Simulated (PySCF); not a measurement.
# Excited-state calculation of C7H7F

System: C7H7F.
Method: TDDFT HSE06/def2-SVPD, vertical, gas phase, core orbitals frozen in the response (PySCF 2.14.0).

The geometry comes from this level: GFN2-xTB. It belongs to a series of runs on one base structure; here: HSE06/def2-SVPD; 25 states.

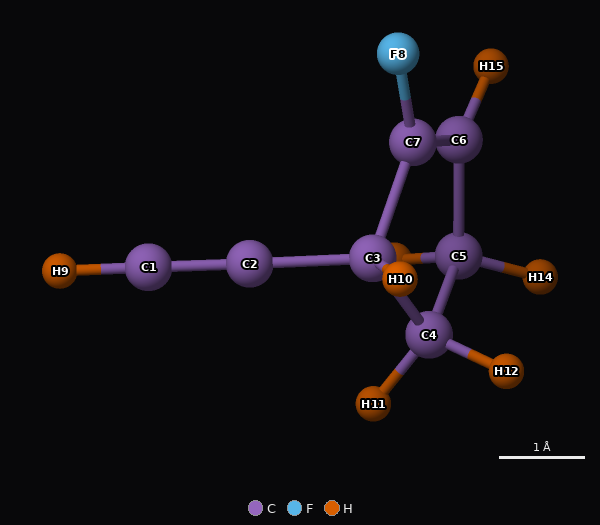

**Figure 1.** The input geometry (ball-and-stick view, seen at a tilt; atoms are numbered from 1 in the order of the input). Bond lengths as drawn: C–C 1.20 to 1.54 Å, C–F 1.34 Å and C–H 1.05 to 1.09 Å.

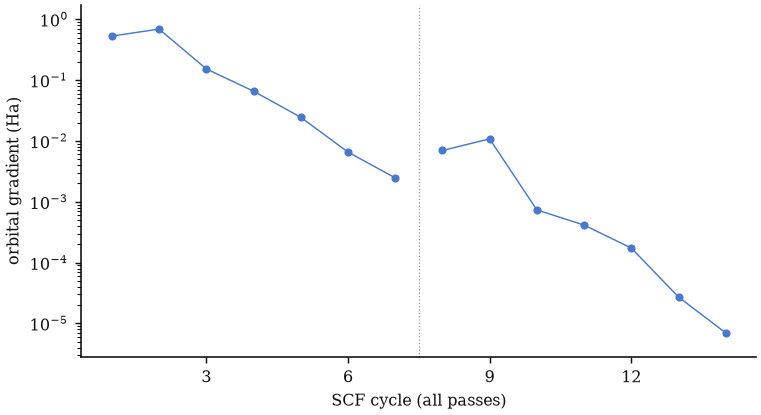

**Figure 2.** Convergence of the self-consistent field: orbital gradient against the SCF cycle. The dotted line marks the change from a coarse to the final integration grid. The first 7 cycles use a coarse grid, the final grid takes over at cycle 8, and the field converges after 14 cycles in all.

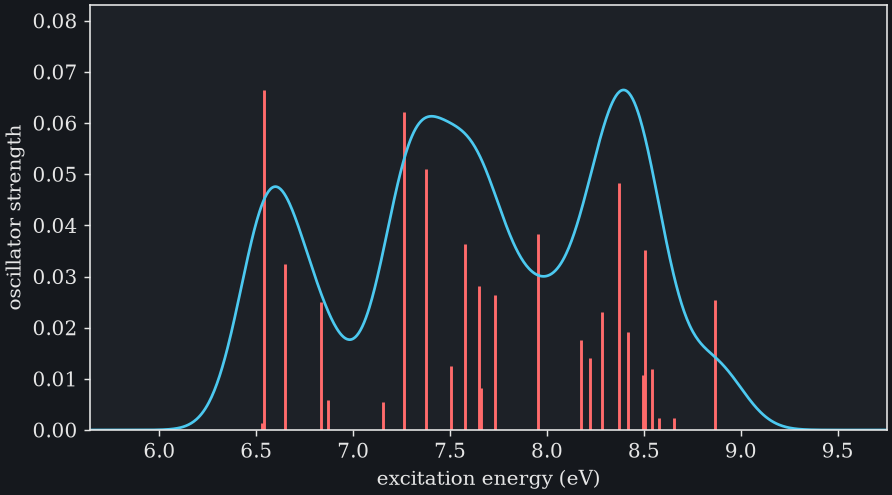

**Figure 3.** Computed excitations as sticks (degenerate states added up, dark ones marked on the axis), with a Gaussian envelope of 0.35 eV full width at half maximum, scaled to the tallest. Of the 25 states the lowest lies at 6.53 eV (f = 0.001); the strongest line is at 6.54 eV, or 190 nm (f = 0.066).

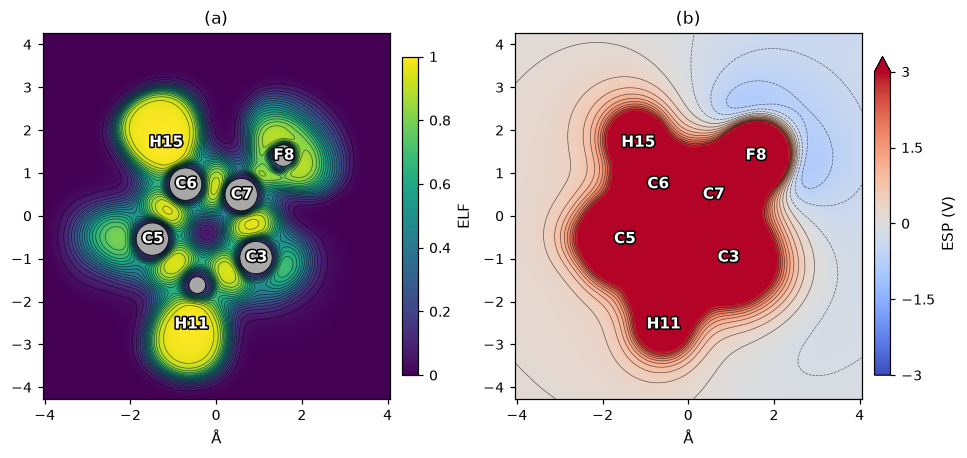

**Figure 4.** (a) ELF; (b) electrostatic potential on the plane of atoms C3, C7 and F8. Grey discs, where drawn, cover atomic cores. C–F (1.34 Å): the ELF peaks at about 0.85 between the atoms (a shared but strongly polarised pair). C–C (1.32 Å): the ELF peaks at about 0.90 between the atoms; a double or triple bond.

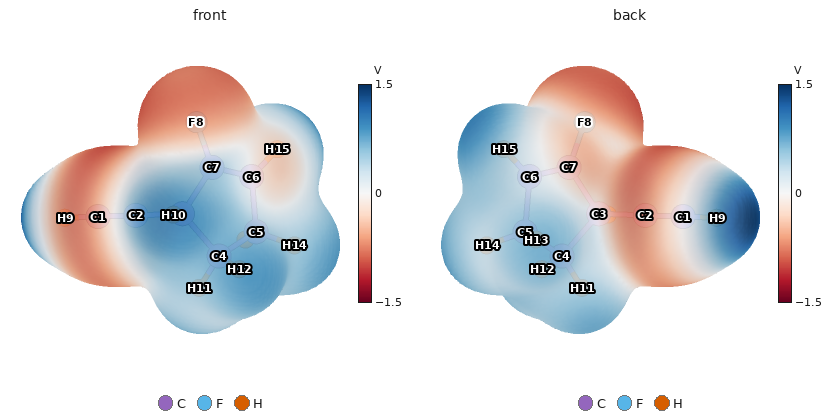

**Figure 5.** The molecular electrostatic potential painted on the density surface at 0.002 e/bohr³, seen face on and from behind; red is negative and blue positive. Its dipole moment is 1.96 D.

The input and output of the run follow.

**Input**
```
{"job": {"kind": "uv", "xc": "HSE06", "basis": "def2-SVPD", "nstates": 25, "ntriplets": 2, "tda": false}, "charge": 0, "multiplicity": 1}
C      2.641297    -0.311991     1.211301
C      1.763490    -0.146503     0.415519
C      0.673929     0.059926    -0.523696
C     -0.422456    -1.020165    -0.392413
C     -1.520132    -0.392218     0.486675
C     -1.266963     1.081751     0.382490
C     -0.087886     1.311008    -0.165780
F      0.464924     2.512047    -0.393745
H      3.419612    -0.462019     1.898210
H      1.089689     0.113418    -1.535147
H     -0.027100    -1.939182     0.036257
H     -0.825033    -1.247850    -1.379556
H     -1.426679    -0.711154     1.528305
H     -2.520624    -0.661050     0.146467
H     -1.960481     1.821973     0.735898
```

The first line tells a small driver script what to run in PySCF; the rest is the geometry in Å.

Launch command:
```bash
OMP_NUM_THREADS=1 python <driver script> task.json out
```

**Output**
```
coarse grid: 13032 points
cycle   1  E = -369.9332426709  dE =  1.152e+00  |g| = 5.296e-01  |ddm| = 9.748e+00
cycle   2  E = -369.8914783880  dE =  4.176e-02  |g| = 6.903e-01  |ddm| = 2.951e+00
cycle   3  E = -369.9920536909  dE = -1.006e-01  |g| = 1.529e-01  |ddm| = 1.390e+00
cycle   4  E = -369.9973482930  dE = -5.295e-03  |g| = 6.576e-02  |ddm| = 4.084e-01
cycle   5  E = -369.9982694441  dE = -9.212e-04  |g| = 2.451e-02  |ddm| = 1.386e-01
cycle   6  E = -369.9984106678  dE = -1.412e-04  |g| = 6.567e-03  |ddm| = 5.070e-02
cycle   7  E = -369.9984199141  dE = -9.246e-06  |g| = 2.473e-03  |ddm| = 1.297e-02
final grid: 127664 points
cycle   8  E = -370.0580259972  dE = -4.445e-05  |g| = 6.971e-03  |ddm| = 2.083e-01
cycle   9  E = -370.0580120563  dE =  1.394e-05  |g| = 1.082e-02  |ddm| = 3.485e-02
cycle  10  E = -370.0580349412  dE = -2.288e-05  |g| = 7.355e-04  |ddm| = 2.074e-02
cycle  11  E = -370.0580350244  dE = -8.316e-08  |g| = 4.140e-04  |ddm| = 1.645e-03
cycle  12  E = -370.0580350611  dE = -3.668e-08  |g| = 1.738e-04  |ddm| = 8.375e-04
cycle  13  E = -370.0580350686  dE = -7.505e-09  |g| = 2.724e-05  |ddm| = 3.789e-04
cycle  14  E = -370.0580350687  dE = -1.727e-10  |g| = 6.995e-06  |ddm| = 1.292e-04
converged SCF energy = -370.0580350687

Static polarisability (au): isotropic 76.435, principal 65.269 70.500 93.536

Singlet excitations
state   eV       nm        f      main configurations
  1   6.5299    189.9   0.00132   H-1->L 0.45, H-2->L 0.16
  2   6.5422    189.5   0.06648   H->L 0.47, H->L+1 0.37
  3   6.6508    186.4   0.03238   H->L+1 0.38, H-1->L 0.25, H->L 0.12
  4   6.8329    181.5   0.02497   H-2->L 0.42, H->L 0.14, H-1->L+1 0.12
  5   6.8692    180.5   0.00579   H-2->L+1 0.28, H-2->L+2 0.17, H->L+1 0.13
  6   7.1549    173.3   0.00549   H->L+2 0.76, H-2->L+1 0.11
  7   7.2622    170.7   0.06210   H->L+3 0.71, H->L 0.11
  8   7.3779    168.0   0.05103   H-2->L 0.21, H-1->L+1 0.21, H-2->L+4 0.13
  9   7.5058    165.2   0.01251   H-1->L+2 0.24, H-1->L+1 0.23, H-1->L+4 0.18
 10   7.5749    163.7   0.03636   H->L+4 0.54, H-1->L+3 0.13, H-1->L+4 0.08
 11   7.6478    162.1   0.02823   H-1->L+2 0.17, H->L+4 0.16, H-2->L+2 0.16
 12   7.6581    161.9   0.00816   H-2->L+2 0.24, H-2->L+1 0.18, H-2->L+3 0.18
 13   7.7328    160.3   0.02637   H->L+5 0.78
 14   7.9548    155.9   0.03832   H->L+6 0.90
 15   8.1750    151.7   0.01750   H-1->L+4 0.41, H-1->L+3 0.36
 16   8.2238    150.8   0.01407   H-2->L+4 0.39, H-2->L+3 0.38
 17   8.2822    149.7   0.02305   H->L+7 0.66, H->L+8 0.16
 18   8.3734    148.1   0.04838   H-1->L+6 0.28, H-1->L+5 0.17, H-2->L+6 0.13
 19   8.4159    147.3   0.01918   H-1->L+5 0.22, H-2->L+6 0.18, H->L+8 0.18
 20   8.4977    145.9   0.01078   H->L+9 0.88
 21   8.5053    145.8   0.03518   H-1->L+5 0.37, H-1->L+6 0.15, H->L+8 0.14
 22   8.5395    145.2   0.01202   H->L+8 0.45, H-2->L+5 0.15, H->L+7 0.12
 23   8.5755    144.6   0.00244   H-2->L+6 0.41, H-2->L+5 0.34
 24   8.6566    143.2   0.00239   H-3->L 0.84
 25   8.8681    139.8   0.02550   H-1->L+7 0.71

Triplet excitations (Tamm-Dancoff, eV): 4.3685 5.3774
```

**Summary**

- outcome: converged
- total energy: −370.058035 hartree
- HOMO: −6.80 eV
- LUMO: −0.14 eV
- dipole moment: 1.96 D
- mean polarisability: 76.43 a.u.
- lowest singlet excitation: 6.53 eV
- hardware: 1 CPU thread, shared host
- wall time: 90 s
- peak memory: 1 GiB

**Notes**

Settings chosen away from the usual ones: HSE06/def2-SVPD; 25 states.

Hardware: one thread of Arm Neoverse V2. The machine was shared with other jobs.
